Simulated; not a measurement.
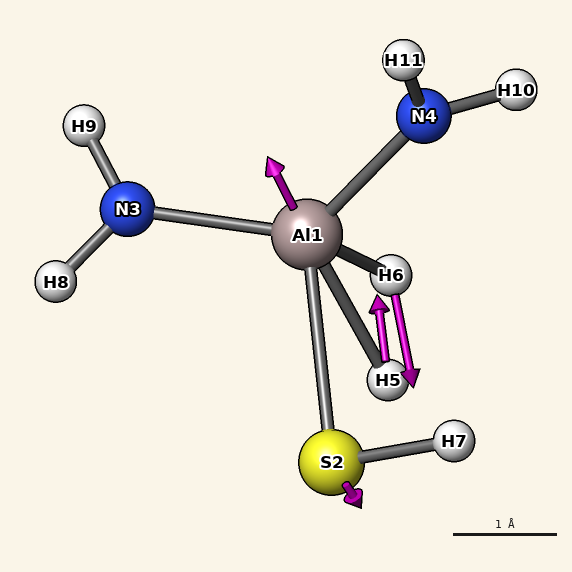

Arrows show the forces on the atoms, 0.8 Å of arrow for 1 eV/Å; forces under a tenth of the largest aren't drawn. Level of theory: PBE0-D4/def2-SVP.

On which atom is the force largest, and how large is it?

Answer. On H6: 1.19 eV/Å.

List the force components in the frame of the picture (x right, y up, z towards the viewer), in eV/Å.

```csv
atom,Fx,Fy,Fz
Al1,−0.32,0.64,0.33
S2,0.20,−0.31,−0.23
N3,0.00,0.02,−0.02
N4,0.00,0.00,0.01
H5,−0.11,0.83,−0.23
H6,0.23,−1.16,0.13
H7,−0.01,0.00,0.00
H8,0.00,0.00,0.00
H9,0.01,−0.03,0.02
H10,0.00,0.00,0.00
H11,0.01,0.00,−0.01
```

Cost: a run of the PBE0-D4/def2-SVP calculation behind this (11 atoms in its input) needed 57 s (wall time) on 4 threads of Arm Neoverse V1. The host was shared, and the program was a development build.
